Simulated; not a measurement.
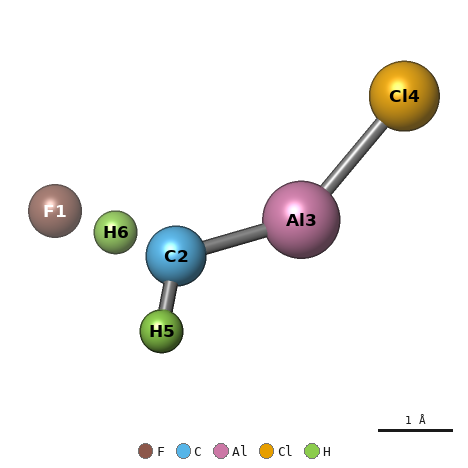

Orthographic view. Distant atoms are faded towards the background colour. Charge −1, singlet. Computed geometry: PBE-D4/def2-SVPD optimisation. No frequency run is at hand to confirm it as a minimum.

List all interatomic distances (Å) as a matrix.

```
atom    F1    C2   Al3   Cl4    H5    H6
  F1  0.00                              
  C2  2.56  0.00                        
 Al3  3.67  1.82  0.00                  
 Cl4  5.18  3.85  2.20  0.00            
  H5  3.13  1.11  2.56  4.71  0.00      
  H6  1.18  1.38  2.63  4.39  2.07  0.00
```

Time and hardware: the calculation behind this (6 atoms in its input) took 39 s of wall time on 2 threads of Intel Xeon Platinum 8375C. The host was shared with other jobs. The program was a development build.
